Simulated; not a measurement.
Molecular dynamics of AlNH₅BrO₂ (part 1 of 3)

- system: AlNH₅BrO₂
- method: RKS PBE/def2-SVP

It belongs to a series of runs on one base structure; here: dynamics from the highest image of the converged band. Figures and captions count atoms from 1; the log counts them from 0 in places.

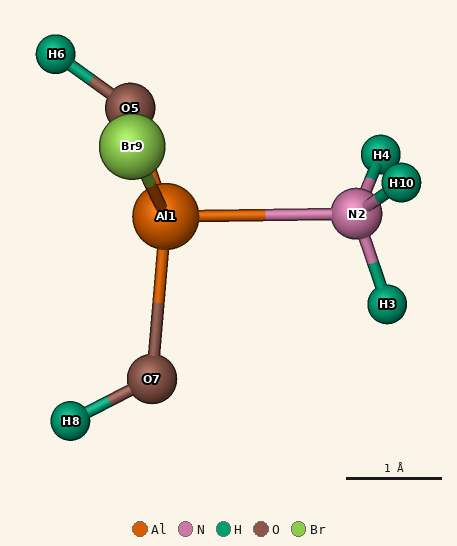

The starting structure (ball-and-stick view, seen at an oblique angle; atoms are numbered from 1 in the order of the input). Sticks mark near contacts.

### Input file
```yaml
crystal:
  periodic: [false, false, false]
  atoms:
    - { symbol: Al, position_ang: [-0.122592, 0.388885, 0.132891] }
    - { symbol: "N", position_ang: [-0.012154, 0.141542, 2.130025] }
    - { symbol: H, position_ang: [-0.819197, -0.420521, 2.437532] }
    - { symbol: H, position_ang: [0.854952, -0.364466, 2.361532] }
    - { symbol: O, position_ang: [1.3991, -0.343753, -0.279778] }
    - { symbol: H, position_ang: [1.904272, -0.065578, -1.058184] }
    - { symbol: O, position_ang: [-1.611386, -0.495535, -0.037899] }
    - { symbol: H, position_ang: [-2.056243, -0.551288, -0.897446] }
    - { symbol: Br, position_ang: [-0.237231, 2.694716, -0.131335] }
    - { symbol: H, position_ang: [-0.017121, 1.036098, 2.638964] }
basis:
  gaussian: { orbitals: def2-SVP }
hamiltonian:
  xc: pbe
md:
  timestep: 0.5
  n_steps: 200
  ensemble: nve
  temperature: 100.0
  initial_velocities: maxwell_boltzmann
  seed: 9876
```

Command:
```bash
dft run input.yaml --threads 4 --pin off --max-ram 5120MiB --backend cpu --events-out ev --progress --plain --runs-dir out
```

### The program's output
```
Engine: dft, aarch64-unknown-linux-gnu
Functional definition: PBE
  parameter kappa = 0.804
  parameter beta = 0.06672455060314922
  exchange = pbe_x(kappa = kappa, mu = beta*pi^2/3)
  correlation = pbe_c(beta = beta)
1286 factors; their error is unknown
mean field evaluation 1: about -82263.1595 eV, gradient 9.5e1 eV
mean field evaluation 2: about -82185.7613 eV, gradient 2.0e2 eV
mean field evaluation 4: about -82278.9709 eV, gradient 1.8e1 eV
mean field evaluation 8: about -82279.5908 eV, gradient 2.2e-1 eV
mean field evaluation 16: about -82279.4982 eV, gradient 1.3e-4 eV
mean field -82279.49816168 eV, -3023.7157863950 hartree, gradient 5.0e-5 eV, S^2 0.000000; 0 other end points of the search recorded, 0 dependent functions left out
the calculation of the forces begins
reference -82279.49820188 eV, -3023.7157878722 hartree; 38, 38 occupied and 79, 79 virtual orbitals, 1286 factors
md step     0: t =     0.00 fs  T =   100.0 K  F+E_penalty+E_count = -82279.49816168 eV  E_kin = 0.103408 eV  conserved = -82279.39475369 eV  (27 SCF iters)
these checks for a lower state are left out or cut short: starts, cluster_reference, orbital_swaps, neighbouring_geometries, increment
1286 factors; their error is unknown
mean field -82279.49487061 eV, -3023.7156654501 hartree, gradient 1.3e-5 eV, S^2 0.000000; 0 other end points of the search recorded, 0 dependent functions left out
the calculation of the forces begins
reference -82279.49491088 eV, -3023.7156669300 hartree; 38, 38 occupied and 79, 79 virtual orbitals, 1286 factors
md step     1: t =     0.50 fs  T =    96.9 K  F+E_penalty+E_count = -82279.49487061 eV  E_kin = 0.100219 eV  conserved = -82279.39465207 eV  (30 SCF iters)
[... from here on the SCF iterations and repeated set-up lines of each step are left out, up to the last step ...]
md step     2: t =     1.00 fs  T =    88.9 K  F+E_penalty+E_count = -82279.48632904 eV  E_kin = 0.091894 eV  conserved = -82279.39443481 eV  (30 SCF iters)
md step     3: t =     1.50 fs  T =    79.0 K  F+E_penalty+E_count = -82279.47587255 eV  E_kin = 0.081675 eV  conserved = -82279.39419790 eV  (31 SCF iters)
md step     4: t =     2.00 fs  T =    70.7 K  F+E_penalty+E_count = -82279.46718659 eV  E_kin = 0.073156 eV  conserved = -82279.39403099 eV  (31 SCF iters)
md step     5: t =     2.50 fs  T =    66.6 K  F+E_penalty+E_count = -82279.46288392 eV  E_kin = 0.068894 eV  conserved = -82279.39398998 eV  (30 SCF iters)
md step     6: t =     3.00 fs  T =    67.2 K  F+E_penalty+E_count = -82279.46361163 eV  E_kin = 0.069528 eV  conserved = -82279.39408344 eV  (31 SCF iters)
md step     7: t =     3.50 fs  T =    71.2 K  F+E_penalty+E_count = -82279.46791217 eV  E_kin = 0.073640 eV  conserved = -82279.39427223 eV  (31 SCF iters)
md step     8: t =     4.00 fs  T =    75.8 K  F+E_penalty+E_count = -82279.47284882 eV  E_kin = 0.078368 eV  conserved = -82279.39448042 eV  (30 SCF iters)
md step     9: t =     4.50 fs  T =    77.9 K  F+E_penalty+E_count = -82279.47521355 eV  E_kin = 0.080596 eV  conserved = -82279.39461796 eV  (29 SCF iters)
md step    10: t =     5.00 fs  T =    75.7 K  F+E_penalty+E_count = -82279.47293852 eV  E_kin = 0.078323 eV  conserved = -82279.39461533 eV  (30 SCF iters)
md step    11: t =     5.50 fs  T =    69.3 K  F+E_penalty+E_count = -82279.46615732 eV  E_kin = 0.071697 eV  conserved = -82279.39446070 eV  (30 SCF iters)
md step    12: t =     6.00 fs  T =    61.0 K  F+E_penalty+E_count = -82279.45734669 eV  E_kin = 0.063127 eV  conserved = -82279.39421937 eV  (30 SCF iters)
md step    13: t =     6.50 fs  T =    54.4 K  F+E_penalty+E_count = -82279.45028557 eV  E_kin = 0.056274 eV  conserved = -82279.39401141 eV  (30 SCF iters)
md step    14: t =     7.00 fs  T =    52.5 K  F+E_penalty+E_count = -82279.44819959 eV  E_kin = 0.054251 eV  conserved = -82279.39394866 eV  (31 SCF iters)
md step    15: t =     7.50 fs  T =    56.1 K  F+E_penalty+E_count = -82279.45205748 eV  E_kin = 0.057991 eV  conserved = -82279.39406681 eV  (31 SCF iters)
md step    16: t =     8.00 fs  T =    63.6 K  F+E_penalty+E_count = -82279.46003365 eV  E_kin = 0.065731 eV  conserved = -82279.39430270 eV  (30 SCF iters)
md step    17: t =     8.50 fs  T =    71.5 K  F+E_penalty+E_count = -82279.46846960 eV  E_kin = 0.073935 eV  conserved = -82279.39453463 eV  (28 SCF iters)
md step    18: t =     9.00 fs  T =    76.5 K  F+E_penalty+E_count = -82279.47372956 eV  E_kin = 0.079074 eV  conserved = -82279.39465517 eV  (30 SCF iters)
md step    19: t =     9.50 fs  T =    76.6 K  F+E_penalty+E_count = -82279.47386400 eV  E_kin = 0.079240 eV  conserved = -82279.39462386 eV  (30 SCF iters)
md step    20: t =    10.00 fs  T =    72.3 K  F+E_penalty+E_count = -82279.46926674 eV  E_kin = 0.074792 eV  conserved = -82279.39447429 eV  (30 SCF iters)
md step    21: t =    10.50 fs  T =    65.7 K  F+E_penalty+E_count = -82279.46218962 eV  E_kin = 0.067905 eV  conserved = -82279.39428454 eV  (31 SCF iters)
md step    22: t =    11.00 fs  T =    59.4 K  F+E_penalty+E_count = -82279.45554654 eV  E_kin = 0.061410 eV  conserved = -82279.39413670 eV  (30 SCF iters)
md step    23: t =    11.50 fs  T =    55.6 K  F+E_penalty+E_count = -82279.45163065 eV  E_kin = 0.057546 eV  conserved = -82279.39408502 eV  (31 SCF iters)
md step    24: t =    12.00 fs  T =    55.2 K  F+E_penalty+E_count = -82279.45125431 eV  E_kin = 0.057114 eV  conserved = -82279.39414024 eV  (31 SCF iters)
md step    25: t =    12.50 fs  T =    57.3 K  F+E_penalty+E_count = -82279.45357153 eV  E_kin = 0.059301 eV  conserved = -82279.39427004 eV  (30 SCF iters)
md step    26: t =    13.00 fs  T =    60.1 K  F+E_penalty+E_count = -82279.45658128 eV  E_kin = 0.062168 eV  conserved = -82279.39441349 eV  (30 SCF iters)
md step    27: t =    13.50 fs  T =    61.5 K  F+E_penalty+E_count = -82279.45808073 eV  E_kin = 0.063575 eV  conserved = -82279.39450607 eV  (29 SCF iters)
md step    28: t =    14.00 fs  T =    60.1 K  F+E_penalty+E_count = -82279.45666912 eV  E_kin = 0.062161 eV  conserved = -82279.39450768 eV  (31 SCF iters)
md step    29: t =    14.50 fs  T =    56.0 K  F+E_penalty+E_count = -82279.45236253 eV  E_kin = 0.057940 eV  conserved = -82279.39442249 eV  (31 SCF iters)
md step    30: t =    15.00 fs  T =    50.5 K  F+E_penalty+E_count = -82279.44653191 eV  E_kin = 0.052238 eV  conserved = -82279.39429367 eV  (30 SCF iters)
md step    31: t =    15.50 fs  T =    45.5 K  F+E_penalty+E_count = -82279.44122973 eV  E_kin = 0.047051 eV  conserved = -82279.39417908 eV  (30 SCF iters)
md step    32: t =    16.00 fs  T =    42.7 K  F+E_penalty+E_count = -82279.43828553 eV  E_kin = 0.044163 eV  conserved = -82279.39412225 eV  (31 SCF iters)
md step    33: t =    16.50 fs  T =    43.0 K  F+E_penalty+E_count = -82279.43861350 eV  E_kin = 0.044475 eV  conserved = -82279.39413849 eV  (30 SCF iters)
md step    34: t =    17.00 fs  T =    46.2 K  F+E_penalty+E_count = -82279.44195951 eV  E_kin = 0.047743 eV  conserved = -82279.39421632 eV  (31 SCF iters)
md step    35: t =    17.50 fs  T =    51.0 K  F+E_penalty+E_count = -82279.44708645 eV  E_kin = 0.052763 eV  conserved = -82279.39432300 eV  (30 SCF iters)
md step    36: t =    18.00 fs  T =    56.0 K  F+E_penalty+E_count = -82279.45230169 eV  E_kin = 0.057888 eV  conserved = -82279.39441380 eV  (28 SCF iters)
md step    37: t =    18.50 fs  T =    59.7 K  F+E_penalty+E_count = -82279.45615618 eV  E_kin = 0.061705 eV  conserved = -82279.39445119 eV  (30 SCF iters)
md step    38: t =    19.00 fs  T =    61.5 K  F+E_penalty+E_count = -82279.45802216 eV  E_kin = 0.063598 eV  conserved = -82279.39442463 eV  (30 SCF iters)
md step    39: t =    19.50 fs  T =    61.8 K  F+E_penalty+E_count = -82279.45825478 eV  E_kin = 0.063898 eV  conserved = -82279.39435652 eV  (30 SCF iters)
md step    40: t =    20.00 fs  T =    61.5 K  F+E_penalty+E_count = -82279.45785375 eV  E_kin = 0.063565 eV  conserved = -82279.39428847 eV  (30 SCF iters)
md step    41: t =    20.50 fs  T =    61.5 K  F+E_penalty+E_count = -82279.45783257 eV  E_kin = 0.063575 eV  conserved = -82279.39425728 eV  (31 SCF iters)
md step    42: t =    21.00 fs  T =    62.3 K  F+E_penalty+E_count = -82279.45865955 eV  E_kin = 0.064384 eV  conserved = -82279.39427522 eV  (31 SCF iters)
md step    43: t =    21.50 fs  T =    63.6 K  F+E_penalty+E_count = -82279.46007222 eV  E_kin = 0.065748 eV  conserved = -82279.39432442 eV  (31 SCF iters)
md step    44: t =    22.00 fs  T =    64.8 K  F+E_penalty+E_count = -82279.46134641 eV  E_kin = 0.066977 eV  conserved = -82279.39436940 eV  (31 SCF iters)
md step    45: t =    22.50 fs  T =    65.2 K  F+E_penalty+E_count = -82279.46182847 eV  E_kin = 0.067447 eV  conserved = -82279.39438119 eV  (31 SCF iters)
md step    46: t =    23.00 fs  T =    64.8 K  F+E_penalty+E_count = -82279.46136262 eV  E_kin = 0.067003 eV  conserved = -82279.39435919 eV  (30 SCF iters)
md step    47: t =    23.50 fs  T =    63.8 K  F+E_penalty+E_count = -82279.46029337 eV  E_kin = 0.065961 eV  conserved = -82279.39433254 eV  (30 SCF iters)
md step    48: t =    24.00 fs  T =    62.6 K  F+E_penalty+E_count = -82279.45903969 eV  E_kin = 0.064707 eV  conserved = -82279.39433288 eV  (30 SCF iters)
md step    49: t =    24.50 fs  T =    61.2 K  F+E_penalty+E_count = -82279.45763519 eV  E_kin = 0.063274 eV  conserved = -82279.39436153 eV  (30 SCF iters)
md step    50: t =    25.00 fs  T =    59.3 K  F+E_penalty+E_count = -82279.45571074 eV  E_kin = 0.061327 eV  conserved = -82279.39438358 eV  (31 SCF iters)
md step    51: t =    25.50 fs  T =    56.7 K  F+E_penalty+E_count = -82279.45299352 eV  E_kin = 0.058632 eV  conserved = -82279.39436152 eV  (30 SCF iters)
md step    52: t =    26.00 fs  T =    53.7 K  F+E_penalty+E_count = -82279.44984361 eV  E_kin = 0.055549 eV  conserved = -82279.39429468 eV  (30 SCF iters)
md step    53: t =    26.50 fs  T =    51.3 K  F+E_penalty+E_count = -82279.44726208 eV  E_kin = 0.053039 eV  conserved = -82279.39422329 eV  (30 SCF iters)
md step    54: t =    27.00 fs  T =    50.4 K  F+E_penalty+E_count = -82279.44630964 eV  E_kin = 0.052117 eV  conserved = -82279.39419297 eV  (30 SCF iters)
md step    55: t =    27.50 fs  T =    51.5 K  F+E_penalty+E_count = -82279.44743640 eV  E_kin = 0.053218 eV  conserved = -82279.39421799 eV  (28 SCF iters)
md step    56: t =    28.00 fs  T =    54.1 K  F+E_penalty+E_count = -82279.45025462 eV  E_kin = 0.055977 eV  conserved = -82279.39427730 eV  (30 SCF iters)
md step    57: t =    28.50 fs  T =    57.5 K  F+E_penalty+E_count = -82279.45383109 eV  E_kin = 0.059492 eV  conserved = -82279.39433893 eV  (29 SCF iters)
md step    58: t =    29.00 fs  T =    60.7 K  F+E_penalty+E_count = -82279.45716249 eV  E_kin = 0.062779 eV  conserved = -82279.39438357 eV  (31 SCF iters)
md step    59: t =    29.50 fs  T =    62.9 K  F+E_penalty+E_count = -82279.45948983 eV  E_kin = 0.065082 eV  conserved = -82279.39440787 eV  (31 SCF iters)
md step    60: t =    30.00 fs  T =    63.8 K  F+E_penalty+E_count = -82279.46038720 eV  E_kin = 0.065975 eV  conserved = -82279.39441235 eV  (31 SCF iters)
md step    61: t =    30.50 fs  T =    63.2 K  F+E_penalty+E_count = -82279.45978248 eV  E_kin = 0.065391 eV  conserved = -82279.39439142 eV  (31 SCF iters)
md step    62: t =    31.00 fs  T =    61.6 K  F+E_penalty+E_count = -82279.45804142 eV  E_kin = 0.063703 eV  conserved = -82279.39433867 eV  (31 SCF iters)
md step    63: t =    31.50 fs  T =    59.7 K  F+E_penalty+E_count = -82279.45603338 eV  E_kin = 0.061769 eV  conserved = -82279.39426417 eV  (31 SCF iters)
md step    64: t =    32.00 fs  T =    58.7 K  F+E_penalty+E_count = -82279.45493490 eV  E_kin = 0.060730 eV  conserved = -82279.39420539 eV  (31 SCF iters)
md step    65: t =    32.50 fs  T =    59.4 K  F+E_penalty+E_count = -82279.45563831 eV  E_kin = 0.061427 eV  conserved = -82279.39421153 eV  (31 SCF iters)
md step    66: t =    33.00 fs  T =    61.6 K  F+E_penalty+E_count = -82279.45801948 eV  E_kin = 0.063715 eV  conserved = -82279.39430407 eV  (30 SCF iters)
md step    67: t =    33.50 fs  T =    64.0 K  F+E_penalty+E_count = -82279.46064431 eV  E_kin = 0.066198 eV  conserved = -82279.39444675 eV  (30 SCF iters)
md step    68: t =    34.00 fs  T =    64.6 K  F+E_penalty+E_count = -82279.46134160 eV  E_kin = 0.066784 eV  conserved = -82279.39455768 eV  (30 SCF iters)
md step    69: t =    34.50 fs  T =    61.8 K  F+E_penalty+E_count = -82279.45844377 eV  E_kin = 0.063882 eV  conserved = -82279.39456162 eV  (31 SCF iters)
md step    70: t =    35.00 fs  T =    55.6 K  F+E_penalty+E_count = -82279.45191549 eV  E_kin = 0.057473 eV  conserved = -82279.39444289 eV  (31 SCF iters)
md step    71: t =    35.50 fs  T =    47.7 K  F+E_penalty+E_count = -82279.44358748 eV  E_kin = 0.049329 eV  conserved = -82279.39425804 eV  (31 SCF iters)
md step    72: t =    36.00 fs  T =    40.8 K  F+E_penalty+E_count = -82279.43630038 eV  E_kin = 0.042199 eV  conserved = -82279.39410108 eV  (31 SCF iters)
md step    73: t =    36.50 fs  T =    37.2 K  F+E_penalty+E_count = -82279.43247641 eV  E_kin = 0.038429 eV  conserved = -82279.39404696 eV  (31 SCF iters)
md step    74: t =    37.00 fs  T =    37.6 K  F+E_penalty+E_count = -82279.43296656 eV  E_kin = 0.038854 eV  conserved = -82279.39411217 eV  (28 SCF iters)
md step    75: t =    37.50 fs  T =    41.1 K  F+E_penalty+E_count = -82279.43677471 eV  E_kin = 0.042520 eV  conserved = -82279.39425519 eV  (31 SCF iters)
md step    76: t =    38.00 fs  T =    45.7 K  F+E_penalty+E_count = -82279.44167392 eV  E_kin = 0.047266 eV  conserved = -82279.39440754 eV  (31 SCF iters)
md step    77: t =    38.50 fs  T =    49.1 K  F+E_penalty+E_count = -82279.44526500 eV  E_kin = 0.050757 eV  conserved = -82279.39450777 eV  (30 SCF iters)
md step    78: t =    39.00 fs  T =    49.7 K  F+E_penalty+E_count = -82279.44595436 eV  E_kin = 0.051434 eV  conserved = -82279.39452045 eV  (30 SCF iters)
md step    79: t =    39.50 fs  T =    47.5 K  F+E_penalty+E_count = -82279.44353322 eV  E_kin = 0.049092 eV  conserved = -82279.39444156 eV  (30 SCF iters)
md step    80: t =    40.00 fs  T =    43.5 K  F+E_penalty+E_count = -82279.43924560 eV  E_kin = 0.044946 eV  conserved = -82279.39429971 eV  (30 SCF iters)
md step    81: t =    40.50 fs  T =    39.8 K  F+E_penalty+E_count = -82279.43531938 eV  E_kin = 0.041165 eV  conserved = -82279.39415417 eV  (30 SCF iters)
md step    82: t =    41.00 fs  T =    38.6 K  F+E_penalty+E_count = -82279.43401961 eV  E_kin = 0.039942 eV  conserved = -82279.39407778 eV  (30 SCF iters)
md step    83: t =    41.50 fs  T =    41.0 K  F+E_penalty+E_count = -82279.43651456 eV  E_kin = 0.042393 eV  conserved = -82279.39412114 eV  (30 SCF iters)
md step    84: t =    42.00 fs  T =    46.3 K  F+E_penalty+E_count = -82279.44211072 eV  E_kin = 0.047834 eV  conserved = -82279.39427667 eV  (31 SCF iters)
md step    85: t =    42.50 fs  T =    52.1 K  F+E_penalty+E_count = -82279.44838608 eV  E_kin = 0.053912 eV  conserved = -82279.39447439 eV  (30 SCF iters)
md step    86: t =    43.00 fs  T =    55.8 K  F+E_penalty+E_count = -82279.45227184 eV  E_kin = 0.057654 eV  conserved = -82279.39461833 eV  (30 SCF iters)
md step    87: t =    43.50 fs  T =    55.0 K  F+E_penalty+E_count = -82279.45153115 eV  E_kin = 0.056893 eV  conserved = -82279.39463815 eV  (30 SCF iters)
md step    88: t =    44.00 fs  T =    49.6 K  F+E_penalty+E_count = -82279.44585037 eV  E_kin = 0.051328 eV  conserved = -82279.39452285 eV  (31 SCF iters)
md step    89: t =    44.50 fs  T =    41.3 K  F+E_penalty+E_count = -82279.43701636 eV  E_kin = 0.042693 eV  conserved = -82279.39432301 eV  (31 SCF iters)
md step    90: t =    45.00 fs  T =    32.9 K  F+E_penalty+E_count = -82279.42813111 eV  E_kin = 0.034004 eV  conserved = -82279.39412746 eV  (31 SCF iters)
md step    91: t =    45.50 fs  T =    27.3 K  F+E_penalty+E_count = -82279.42222928 eV  E_kin = 0.028205 eV  conserved = -82279.39402432 eV  (31 SCF iters)
md step    92: t =    46.00 fs  T =    26.0 K  F+E_penalty+E_count = -82279.42091197 eV  E_kin = 0.026852 eV  conserved = -82279.39405995 eV  (31 SCF iters)
md step    93: t =    46.50 fs  T =    28.4 K  F+E_penalty+E_count = -82279.42363388 eV  E_kin = 0.029419 eV  conserved = -82279.39421470 eV  (28 SCF iters)
md step    94: t =    47.00 fs  T =    32.5 K  F+E_penalty+E_count = -82279.42801041 eV  E_kin = 0.033600 eV  conserved = -82279.39441083 eV  (31 SCF iters)
md step    95: t =    47.50 fs  T =    35.3 K  F+E_penalty+E_count = -82279.43102014 eV  E_kin = 0.036470 eV  conserved = -82279.39455006 eV  (30 SCF iters)
md step    96: t =    48.00 fs  T =    34.8 K  F+E_penalty+E_count = -82279.43052424 eV  E_kin = 0.035963 eV  conserved = -82279.39456127 eV  (30 SCF iters)
md step    97: t =    48.50 fs  T =    30.9 K  F+E_penalty+E_count = -82279.42636576 eV  E_kin = 0.031930 eV  conserved = -82279.39443536 eV  (31 SCF iters)
md step    98: t =    49.00 fs  T =    25.4 K  F+E_penalty+E_count = -82279.42050283 eV  E_kin = 0.026270 eV  conserved = -82279.39423305 eV  (31 SCF iters)
md step    99: t =    49.50 fs  T =    21.3 K  F+E_penalty+E_count = -82279.41606443 eV  E_kin = 0.022007 eV  conserved = -82279.39405783 eV  (31 SCF iters)
md step   100: t =    50.00 fs  T =    21.0 K  F+E_penalty+E_count = -82279.41575328 eV  E_kin = 0.021751 eV  conserved = -82279.39400260 eV  (24 SCF iters)
md step   101: t =    50.50 fs  T =    25.5 K  F+E_penalty+E_count = -82279.42042127 eV  E_kin = 0.026325 eV  conserved = -82279.39409631 eV  (23 SCF iters)
md step   102: t =    51.00 fs  T =    33.2 K  F+E_penalty+E_count = -82279.42861944 eV  E_kin = 0.034331 eV  conserved = -82279.39428886 eV  (31 SCF iters)
md step   103: t =    51.50 fs  T =    41.5 K  F+E_penalty+E_count = -82279.43735550 eV  E_kin = 0.042871 eV  conserved = -82279.39448453 eV  (31 SCF iters)
md step   104: t =    52.00 fs  T =    47.3 K  F+E_penalty+E_count = -82279.44355922 eV  E_kin = 0.048961 eV  conserved = -82279.39459818 eV  (30 SCF iters)
md step   105: t =    52.50 fs  T =    49.1 K  F+E_penalty+E_count = -82279.44541444 eV  E_kin = 0.050822 eV  conserved = -82279.39459286 eV  (30 SCF iters)
md step   106: t =    53.00 fs  T =    46.9 K  F+E_penalty+E_count = -82279.44296530 eV  E_kin = 0.048481 eV  conserved = -82279.39448392 eV  (30 SCF iters)
```

Timing: the PBE/def2-SVP dynamics run behind this (10 atoms in its input) took 4 min of wall time on 4 threads of Arm Neoverse V1, with a peak memory of 0.17 GiB. The host was shared, and the program was a development build.
